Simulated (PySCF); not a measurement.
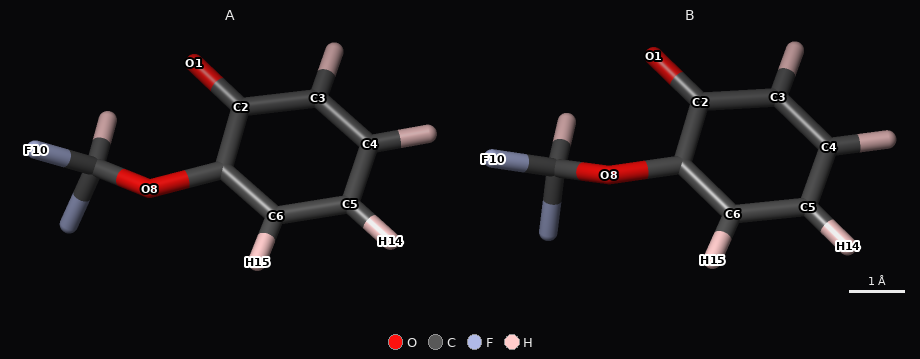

Two geometries of C$_{7}$H$_{5}$F$_{2}$O$_{2}$ (charge −1), drawn at one scale. One is the start of a relaxation, the other its converged end. A stick model, seen at a tilt.

Theory: PBE0-D3(BJ)/def2-SVP geometry optimisation, gas phase in PySCF 2.14.0, density-fitted response routines. 

### Which of the two is the end point?

Structure B is the relaxed one. The start comes from GFN2-xTB. The largest move after the best rigid fit is that of an F atom, 0.38 Å. By element the largest moves are F 0.38 Å, O 0.28 Å, H 0.15 Å, C 0.12 Å. Among the contacts that change: C–O 1.433 → 1.397 Å, C–F 1.390 → 1.368 Å, C–O 1.329 → 1.349 Å, C–C 1.432 → 1.449 Å. Bond angles that change, for instance: C–C–O 123.5° → 120.0°, F–C–F 102.4° → 105.7°, O–C–H 115.7° → 112.5°. Among other motions, torsion angles change about C–O by about 20°. After 10 geometry steps the energy has fallen by 12.0 kJ/mol. The largest force component goes from 1.7 to 0.019 eV/Å. The run took about 5 core-minutes on a shared host.

Limits of the set-up: the basis has no diffuse functions, which an anion needs.
